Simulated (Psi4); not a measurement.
# BNH4SO3: interaction calculation (part 1 of 2)

BNH4SO3, computed with MP2/3-21G, RHF (Psi4 1.11).

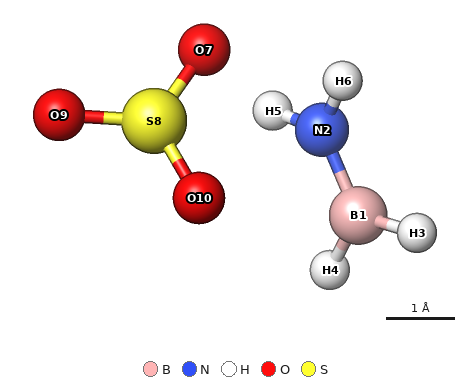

The structure as given in the input (ball-and-stick view, seen at a tilt; atoms are numbered from 1 in the order of the input). Bond lengths as drawn: B–H 1.20 Å, B–N 1.38 Å, H–N 1.01 Å and O–S 1.42 Å.

### The input (bh4no3s.in)
```
memory 1.6 GB

molecule {
  0 1
  B     -0.135220    -0.668970    -0.017930
  N      0.139080     0.688030     0.018470
  H      0.218780    -1.357370     0.895170
  H     -0.719020    -1.118070    -0.961530
  H     -0.128620     1.324330    -0.713130
  H      0.624980     1.132030     0.778970
  --
  0 1
  O     -1.051010     2.701140     1.480700
  S     -2.373900     2.260250     1.737280
  O     -3.468460     3.132210     1.507540
  O     -2.601870     0.948430     2.224840
  symmetry c1
  no_reorient
  no_com
}

set {
  basis       3-21G
  reference   rhf
  freeze_core true
}

e, wfn = energy('mp2', bsse_type='cp', return_wfn=True)
print_variables()
```

Command:
```bash
psi4 -n 1 bh4no3s.in bh4no3s.out
```

### Log
```
Psi4 1.11 release

  //>>>>>>>>>>>>>>>>>>>>>>>>>>>>>>>>>>>//
  //   ManyBody Setup: N-Body Levels 2 //
  //<<<<<<<<<<<<<<<<<<<<<<<<<<<<<<<<<<<//

    Model chemistry "(auto)" (§A):          3
        Number of 1-body computations:      2 (nocp: 0, cp: 2, vmfc_compute: 0)
        Number of 2-body computations:      1 (nocp: 0, cp: 1, vmfc_compute: 0)

    -----------------------------------------------------------------------
                               Psi4 1.11 release

    h
    h
    h

    -----------------------------------------------------------------------

    Memory:     1.5 GiB
    Threads:    1
                ecpint, einsums, f̶o̶r̶t̶e̶, gauxc, gcp, g̶d̶m̶a̶, geometric, g̶p̶u̶_̶d̶f̶c̶c̶,
                i̶n̶t̶e̶g̶r̶a̶t̶o̶r̶x̶x̶, i̶p̶i̶, libefp, m̶d̶i̶, m̶p̶2̶d̶, m̶r̶c̶c̶, ooo,
                o̶p̶e̶n̶f̶e̶r̶m̶i̶o̶n̶p̶s̶i̶4̶, pcmsolver, p̶s̶i̶4̶f̶o̶c̶k̶c̶i̶, p̶s̶i̶x̶a̶s̶,
                p̶y̶e̶i̶n̶s̶u̶m̶s̶, r̶e̶s̶p̶, s̶i̶m̶i̶n̶t̶, s̶n̶s̶m̶p̶2̶,
                v̶2̶r̶d̶m̶_̶c̶a̶s̶s̶c̶f̶

    SCF Algorithm Type (re)set to DF.

   => Loading Basis Set <=

    Name: 3-21G
    Role: ORBITAL
    Keyword: BASIS

         ---------------------------------------------------------
                                   SCF
                              RHF Reference
                        1 Threads,   1525 MiB Core
         ---------------------------------------------------------

  ==> Geometry <==

    Molecular point group: c1
    Full point group: C1

    Geometry (in Bohr), charge = 0, multiplicity = 1:

       Center              X                  Y                   Z               Mass
    ------------   -----------------  -----------------  -----------------  -----------------
      Gh(B)          -0.255528766684    -1.264170086148    -0.033882789430    11.009305360000
      Gh(N)           0.262823109529     1.300188266099     0.034903241537    14.003074004430
      Gh(H)           0.413434281728    -2.565057550913     1.691626135726     1.007825032230
      Gh(H)          -1.358750878727    -2.112846089091    -1.817028361411     1.007825032230
      Gh(H)          -0.243056574256     2.502620999728    -1.347620391848     1.007825032230
      Gh(H)           1.181041033889     2.139226665802     1.472039959948     1.007825032230
         O           -1.986121055117     5.104414826519     2.798117473965    15.994914619570
         S           -4.486020849224     4.271253475066     3.282983403235    31.972071174400
         O           -6.554439477106     5.919019067420     2.848837723173    15.994914619570
         O           -4.916821714045     1.792272949168     4.204338272964    15.994914619570

  Running in c1 symmetry.

  Rotational constants: A =      0.20347  B =      0.01457  C =      0.01407 [cm^-1]
  Rotational constants: A =   6099.95359  B =    436.87809  C =    421.69987 [MHz]
  Nuclear repulsion =  184.674495629614228

  Charge       = 0
  Multiplicity = 1
  Electrons    = 40
  Nalpha       = 20
  Nbeta        = 20

  ==> Algorithm <==

  SCF Algorithm Type is DF.
  DIIS enabled.
  MOM disabled.
  Fractional occupation disabled.
  Guess Type is SAD.
  Energy threshold   = 1.00e-08
  Density threshold  = 1.00e-08
  Integral threshold = 1.00e-12

  ==> Primary Basis <==

  Basis Set: 3-21G
    Blend: 3-21G
    Number of shells: 40
    Number of basis functions: 66
    Number of Cartesian functions: 66
    Spherical Harmonics?: false
    Max angular momentum: 1

   => Loading Basis Set <=

    Name: (3-21G AUX)
    Role: JKFIT
    Keyword: DF_BASIS_SCF

  ==> Integral Setup <==

  DFHelper Memory: AOs need 0.026 GiB; user supplied 1.118 GiB.
  SCF_SUBTYPE=INCORE selected. In-core MEM_DF algorithm will be used.
  Using in-core AOs.

  ==> MemDFJK: Density-Fitted J/K Matrices <==

    J tasked:                   Yes
    K tasked:                   Yes
    wK tasked:                   No
    Memory [MiB]:              1144
    Algorithm:                 Core
    Schwarz Cutoff:           1E-12
    Mask sparsity (%):       8.8154
    Fitting Condition:        1E-10

   => Auxiliary Basis Set <=

  Basis Set: (3-21G AUX)
    Blend: DEF2-UNIVERSAL-JKFIT
    Number of shells: 187
    Number of basis functions: 696
    Number of Cartesian functions: 696
    Spherical Harmonics?: false
    Max angular momentum: 4

  Minimum eigenvalue in the overlap matrix is 3.4694942340E-02.
  Reciprocal condition number of the overlap matrix is 8.7715558867E-03.
    Using symmetric orthogonalization.

  ==> Pre-Iterations <==

  SCF Guess: Superposition of Atomic Densities via on-the-fly atomic UHF (no occupation information).

   -------------------------
    Irrep   Nso     Nmo
   -------------------------
     A         66      66
   -------------------------
    Total      66      66
   -------------------------

  ==> Iterations <==

                           Total Energy        Delta E     RMS |[F,P]|

   @DF-RHF iter SAD:  -618.85693369599255   -6.18857e+02   0.00000e+00
   @DF-RHF iter   1:  -618.32406464963151    5.32869e-01   1.02616e-02 DIIS/ADIIS
   @DF-RHF iter   2:  -618.49362786991685   -1.69563e-01   6.34212e-03 DIIS/ADIIS
   @DF-RHF iter   3:  -618.55490420190335   -6.12763e-02   5.55593e-04 DIIS/ADIIS
   @DF-RHF iter   4:  -618.55600296940167   -1.09877e-03   1.54383e-04 DIIS/ADIIS
   @DF-RHF iter   5:  -618.55613816433799   -1.35195e-04   4.25164e-05 DIIS
   @DF-RHF iter   6:  -618.55614680162205   -8.63728e-06   2.06953e-05 DIIS
   @DF-RHF iter   7:  -618.55614764518975   -8.43568e-07   5.10247e-06 DIIS
   @DF-RHF iter   8:  -618.55614772184265   -7.66529e-08   7.20935e-07 DIIS
   @DF-RHF iter   9:  -618.55614772477202   -2.92937e-09   1.07882e-07 DIIS
   @DF-RHF iter  10:  -618.55614772485455   -8.25366e-11   3.95221e-08 DIIS
   @DF-RHF iter  11:  -618.55614772486183   -7.27596e-12   2.53449e-08 DIIS
   @DF-RHF iter  12:  -618.55614772486626   -4.43379e-12   1.08832e-08 DIIS
   @DF-RHF iter  13:  -618.55614772486820   -1.93268e-12   1.51863e-09 DIIS
  Energy and wave function converged.

  ==> Post-Iterations <==

    Orbital Energies [Eh]
    ---------------------

    Doubly Occupied:

       1A    -91.690545     2A    -20.558853     3A    -20.557540
       4A    -20.557448     5A     -9.286398     6A     -6.961888
       7A     -6.961848     8A     -6.956151     9A     -1.648977
      10A     -1.474034    11A     -1.473762    12A     -0.869285
      13A     -0.786645    14A     -0.747324    15A     -0.747013
      16A     -0.579884    17A     -0.579463    18A     -0.547533
      19A     -0.546731    20A     -0.545939

    Virtual:

      21A      0.011808    22A      0.099433    23A      0.151197
      24A      0.248280    25A      0.271952    26A      0.291329
      27A      0.354241    28A      0.371305    29A      0.398342
      30A      0.426720    31A      0.500591    32A      0.517002
      33A      0.543165    34A      0.611194    35A      0.683921
      36A      0.691665    37A      0.771466    38A      0.830046
      39A      1.026360    40A      1.057091    41A      1.320172
      42A      1.695380    43A      1.701979    44A      1.782535
      45A      1.802812    46A      1.806954    47A      1.817970
      48A      1.846622    49A      1.877042    50A      1.886041
      51A      1.918044    52A      1.971550    53A      2.228570
      54A      2.505923    55A      2.591184    56A      2.612733
      57A      2.827051    58A      3.113314    59A      3.178786
      60A      3.194084    61A      3.633066    62A      4.806044
      63A      5.094638    64A      5.120585    65A     12.155778
      66A     25.358047

    Final Occupation by Irrep:
              A
    DOCC [    20 ]
    NA   [    20 ]
    NB   [    20 ]

  @DF-RHF Final Energy:  -618.55614772486820

   => Energetics <=

    Nuclear Repulsion Energy =            184.6744956296142277
    One-Electron Energy =               -1218.3067641081343027
    Two-Electron Energy =                 415.0761207536518214
    Total Energy =                       -618.5561477248681967

Computation Completed

Properties will be evaluated at   0.000000,   0.000000,   0.000000 [a0]

Properties computed using the SCF density matrix

 Multipole Moments:

 ------------------------------------------------------------------------------------
     Multipole            Electronic (a.u.)      Nuclear  (a.u.)        Total (a.u.)
 ------------------------------------------------------------------------------------

 L = 1.  Multiply by 2.5417464519 to convert [e a0] to [Debye]
 Dipole X            :        179.3872591         -179.4353916           -0.0481325
 Dipole Y            :       -170.8382102          170.8657103            0.0275002
 Dipole Z            :       -131.3139840          131.3380822            0.0240982
 Magnitude           :                                                    0.0604460

 ------------------------------------------------------------------------------------

	total time  =          1 seconds =       0.02 minutes

  //>>>>>>>>>>>>>>>>>>>>>>>>>>>>>>>>>>>//
  //               DFMP2               //
  //<<<<<<<<<<<<<<<<<<<<<<<<<<<<<<<<<<<//

   => Loading Basis Set <=

    Name: (3-21G AUX)
    Role: RIFIT
    Keyword: DF_BASIS_MP2

	 --------------------------------------------------------
	                          DF-MP2
	      2nd-Order Density-Fitted Moller-Plesset Theory
	              RMP2 Wavefunction,   1 Threads

	 --------------------------------------------------------

   => Auxiliary Basis Set <=

  Basis Set: (3-21G AUX)
    Blend: DEF2-SVP-RI
    Number of shells: 124
    Number of basis functions: 358
    Number of Cartesian functions: 408
    Spherical Harmonics?: true
    Max angular momentum: 3

	 --------------------------------------------------------
	                 NBF =    66, NAUX =   358
	 --------------------------------------------------------
	   CLASS    FOCC     OCC    AOCC    AVIR     VIR    FVIR
	   PAIRS       8      20      12      46      46       0
	 --------------------------------------------------------

	-----------------------------------------------------------
	 ==================> DF-MP2 Energies <====================
	-----------------------------------------------------------
	 Reference Energy          =    -618.5561477248681967 [Eh]
	 Singles Energy            =      -0.0000000000000000 [Eh]
	 Same-Spin Energy          =      -0.1319609433711159 [Eh]
	 Opposite-Spin Energy      =      -0.3377558175832501 [Eh]
	 Correlation Energy        =      -0.4697167609543661 [Eh]
	 Total Energy              =    -619.0258644858225807 [Eh]
	-----------------------------------------------------------
	 ================> DF-SCS-MP2 Energies <==================
	-----------------------------------------------------------
	 SCS Same-Spin Scale       =       0.3333333333333333 [-]
	 SCS Opposite-Spin Scale   =       1.2000000000000000 [-]
	 SCS Same-Spin Energy      =      -0.0439869811237053 [Eh]
	 SCS Opposite-Spin Energy  =      -0.4053069810999002 [Eh]
	 SCS Correlation Energy    =      -0.4492939622236055 [Eh]
	 SCS Total Energy          =    -619.0054416870917748 [Eh]
	-----------------------------------------------------------

	total time  =          1 seconds =       0.02 minutes

    Psi4 run time: 0:00:01.11

    -----------------------------------------------------------------------
                               Psi4 1.11 release

    h
    h
    h

    -----------------------------------------------------------------------

    Memory:     1.5 GiB
    Threads:    1
                ecpint, einsums, f̶o̶r̶t̶e̶, gauxc, gcp, g̶d̶m̶a̶, geometric, g̶p̶u̶_̶d̶f̶c̶c̶,
                i̶n̶t̶e̶g̶r̶a̶t̶o̶r̶x̶x̶, i̶p̶i̶, libefp, m̶d̶i̶, m̶p̶2̶d̶, m̶r̶c̶c̶, ooo,
                o̶p̶e̶n̶f̶e̶r̶m̶i̶o̶n̶p̶s̶i̶4̶, pcmsolver, p̶s̶i̶4̶f̶o̶c̶k̶c̶i̶, p̶s̶i̶x̶a̶s̶,
                p̶y̶e̶i̶n̶s̶u̶m̶s̶, r̶e̶s̶p̶, s̶i̶m̶i̶n̶t̶, s̶n̶s̶m̶p̶2̶,
                v̶2̶r̶d̶m̶_̶c̶a̶s̶s̶c̶f̶

    SCF Algorithm Type (re)set to DF.

  ==> Geometry <==

    Molecular point group: c1
    Full point group: C1

    Geometry (in Bohr), charge = 0, multiplicity = 1:
```

Run time: the Psi4 run behind this (10 atoms in its input) took 5.4 s on one thread of Intel Xeon 6975P-C (Granite Rapids). The host was shared, so the time is rough.
